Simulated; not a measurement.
# ClH8NSi2: the cost of one run

Method: PBE0-D4, def2-SVP first, then def2-TZVP; program: unnamed code, Gaussian basis.

152 further runs of the same task are left out: 152 set aside as unsound or not needed.

### 1 Where the work starts

The guess: 12 atoms, charge 0, spin multiplicity 1.

Atoms are counted from 1 here; the program's logs count them from 0.

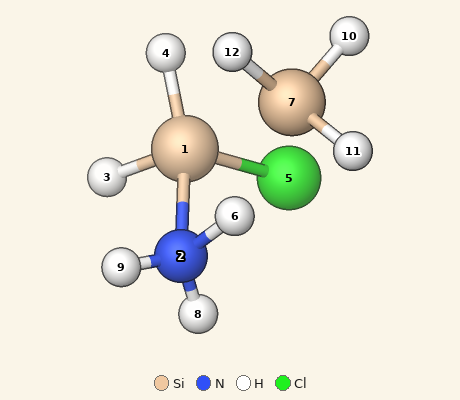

As it starts; silicon light orange, nitrogen blue, hydrogen white, chlorine green; atoms are numbered from 1 in the order of the file.

Geometry (Å):

```csv
atom,x (Å),y (Å),z (Å)
Si1,-1.1892,-0.0849,0.4028
N2,0.3321,-0.9791,1.1536
H3,-2.0433,-0.4192,1.5772
H4,-1.7424,1.2377,0.1149
Cl5,-1.7900,-1.4778,-0.9495
H6,0.9426,-0.4311,0.2352
Si7,0.9339,0.9319,-1.1760
H8,0.2788,-1.9971,1.2163
H9,0.6064,-0.6399,2.0720
H10,0.1755,1.2171,-2.3964
H11,2.2244,0.4044,-1.6673
H12,1.2712,2.2380,-0.5828
```

Distances that are to change: Si1–Si7 2.83 Å, N2–H6 1.23 Å, Si1–N2 1.92 Å, H6–Si7 1.96 Å.

### 2 Constrained relaxation of the guess

The input, hold/in.yaml:

```yaml
crystal:
  periodic: [false, false, false]
  atoms:
    - {symbol: Si, position_ang: [-1.189200, -0.084900, 0.402800]}
    - {symbol: N, position_ang: [0.332100, -0.979100, 1.153600]}
    - {symbol: H, position_ang: [-2.043300, -0.419200, 1.577200]}
    - {symbol: H, position_ang: [-1.742400, 1.237700, 0.114900]}
    - {symbol: Cl, position_ang: [-1.790000, -1.477800, -0.949500]}
    - {symbol: H, position_ang: [0.942600, -0.431100, 0.235200]}
    - {symbol: Si, position_ang: [0.933900, 0.931900, -1.176000]}
    - {symbol: H, position_ang: [0.278800, -1.997100, 1.216300]}
    - {symbol: H, position_ang: [0.606400, -0.639900, 2.072000]}
    - {symbol: H, position_ang: [0.175500, 1.217100, -2.396400]}
    - {symbol: H, position_ang: [2.224400, 0.404400, -1.667300]}
    - {symbol: H, position_ang: [1.271200, 2.238000, -0.582800]}
basis:
  gaussian: {orbitals: def2-SVP}
hamiltonian: {xc: pbe0, dispersion: d4}
relax: {f_tol: 0.04, max_steps: 150, escape_saddle: false, constraints: [{distance: [0, 6]}, {distance: [1, 5]}, {distance: [0, 1]}, {distance: [5, 6]}]}
```

Command:

```sh
$ dft run in.yaml --threads 4 --pin off --events-out ev --progress --plain --max-ram 9574MiB
```

**Question.** How long does this run take on 4 threads of Arm Neoverse V1, shared host?

About 44 s.
